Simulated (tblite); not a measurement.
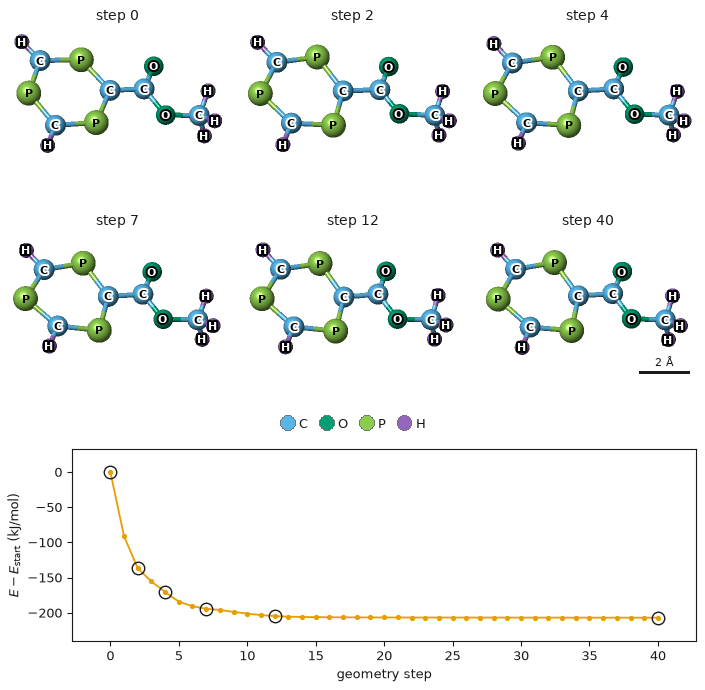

Frames of a relaxation of C₅H₅O₂P₃, marked on the history of the run. Style: ball-and-stick. Shown at a tilt.

The calculation used tblite 0.8.0, GFN2-xTB geometry optimisation, gas phase. 

Question: Describe the path.

Answer: The largest moves after the best rigid fit, 0.27 Å, are those of C and H atoms. By element the largest moves are H 0.27 Å, C 0.27 Å, P 0.25 Å, O 0.18 Å. Among the contacts that change: O–P 3.013 → 2.669 Å, C–O 1.423 → 1.342 Å, C–O 1.240 → 1.209 Å, C–H 1.121 → 1.092 Å. Among the angles between lasting bonds that change: P–C–P 115.1° → 135.1°, C–P–C 123.2° → 104.0°, C–P–C 124.8° → 105.6°. Over 40 geometry steps the energy falls by 206.9 kJ/mol. From step 0 to 2: P atoms move most (0.15 Å), energy −136.7 kJ/mol. From step 2 to 4: an H atom moves most (0.08 Å), energy −33.6 kJ/mol. From step 4 to 7: an H atom moves most (0.13 Å), energy −23.8 kJ/mol. From step 7 to 12: an H atom moves most (0.13 Å), energy −10.4 kJ/mol. From step 12 to 40: an H atom moves most (0.07 Å), energy −2.31 kJ/mol.

```json
{"step": "0", "E − E(0), kJ/mol": "0.00"}
{"step": "1", "E − E(0), kJ/mol": "-91.28"}
{"step": "2", "E − E(0), kJ/mol": "-136.75"}
{"step": "3", "E − E(0), kJ/mol": "-155.46"}
{"step": "4", "E − E(0), kJ/mol": "-170.39"}
{"step": "5", "E − E(0), kJ/mol": "-184.13"}
{"step": "6", "E − E(0), kJ/mol": "-190.62"}
{"step": "7", "E − E(0), kJ/mol": "-194.19"}
{"step": "8", "E − E(0), kJ/mol": "-195.94"}
{"step": "9", "E − E(0), kJ/mol": "-198.62"}
{"step": "10", "E − E(0), kJ/mol": "-201.18"}
{"step": "12", "E − E(0), kJ/mol": "-204.57"}
{"step": "13", "E − E(0), kJ/mol": "-205.48"}
{"step": "15", "E − E(0), kJ/mol": "-206.10"}
{"step": "16", "E − E(0), kJ/mol": "-206.29"}
{"step": "18", "E − E(0), kJ/mol": "-206.46"}
{"step": "19", "E − E(0), kJ/mol": "-206.50"}
{"step": "21", "E − E(0), kJ/mol": "-206.61"}
{"step": "23", "E − E(0), kJ/mol": "-206.66"}
{"step": "24", "E − E(0), kJ/mol": "-206.68"}
{"step": "26", "E − E(0), kJ/mol": "-206.71"}
{"step": "27", "E − E(0), kJ/mol": "-206.71"}
{"step": "29", "E − E(0), kJ/mol": "-206.74"}
{"step": "31", "E − E(0), kJ/mol": "-206.77"}
{"step": "32", "E − E(0), kJ/mol": "-206.79"}
{"step": "34", "E − E(0), kJ/mol": "-206.84"}
{"step": "35", "E − E(0), kJ/mol": "-206.86"}
{"step": "37", "E − E(0), kJ/mol": "-206.88"}
{"step": "38", "E − E(0), kJ/mol": "-206.88"}
{"step": "40", "E − E(0), kJ/mol": "-206.88"}
```

The GFN2-xTB geometry optimisation behind this (15 atoms in its input) took 0.35 s of wall time on one thread of Arm Neoverse V2, with a peak memory of 0.18 GiB. The host was shared, so the time is rough.
